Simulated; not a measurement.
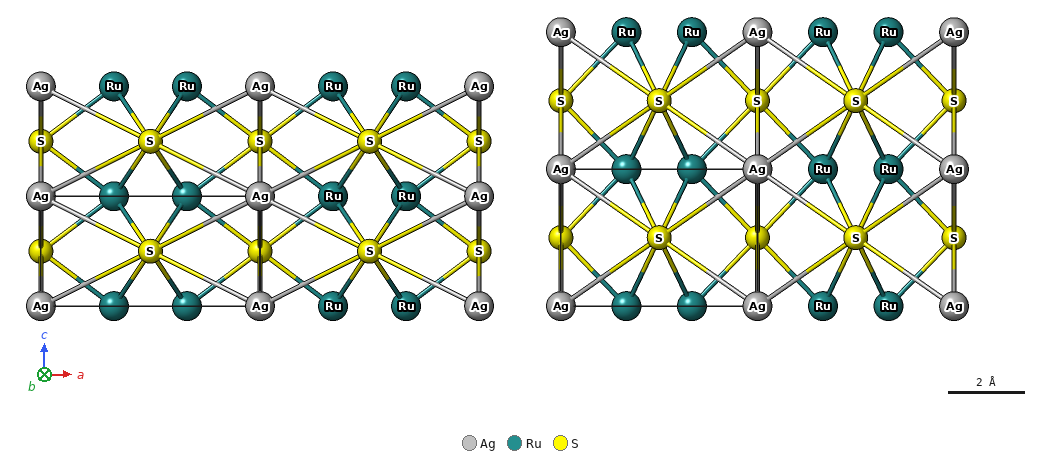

Two geometries of crystalline AgRu2S3 (a generated structure, set up in P6/mmm) (coarse preliminary run), drawn at one scale. One is the start of a relaxation, the other its converged end. The picture is a ball-and-stick view of the cell of the calculation, repeated 2 × 1 × 2 with one cell outlined, seen along the b axis.

Theory: DFT PBE, scalar-relativistic, plane waves, PAW. Settings: plane-wave cutoff 420 eV; k-point mesh 3 × 3 × 6; occupations gaussian; smearing width 0.1 eV; collinear spin; cell and atoms relaxed; force threshold 0.04 eV/Å; at most 70 steps.

Which of the two is the end point?

Answer. The left one is the relaxed one. No atom moves by more than 0.005 Å relative to the cell. Cell: a = b 5.973 → 6.658 Å (+11.5 %), c 3.605 → 2.892 Å (−19.8 %). Volume −0.4 %. Near-neighbour distances that change, for instance: S–S 3.605 → 2.892 Å, Ag–Ag 3.605 → 2.892 Å, Ru–Ru 3.605 → 2.892 Å, Ag–S 3.488 → 3.629 Å. Among the angles between lasting bonds that change: S–Ru–S 92.5° → 73.9°, Ru–S–Ru 92.5° → 73.9°, Ru–S–Ru 87.5° → 106.1°. The space group stays P6/mmm (No. 191). Over 8 accepted moves (10 points after the start) the energy falls by 168 meV per atom. All forces vanish by symmetry, so only the cell relaxes. The pressure goes from −7.79 to 0.04 GPa. At 2 points the geometry stayed and the basis and grid were re-selected for the new cell (energy shift of 2.4 meV per atom at most each time). The program noted that the starting moments weren't kept.

The PBE cell relaxation behind this (6 atoms in its input) took 94 s (wall time) on one thread of Intel Xeon at 2.8 GHz (Skylake/Cascade Lake), with a peak memory of 0.48 GiB. Launch command: `dft run input.yaml --threads 1 --pin off --max-ram 2560MiB --backend cpu --events-out ev --progress --plain --runs-dir out`. The host was shared, so the time is rough. The program was a development build.
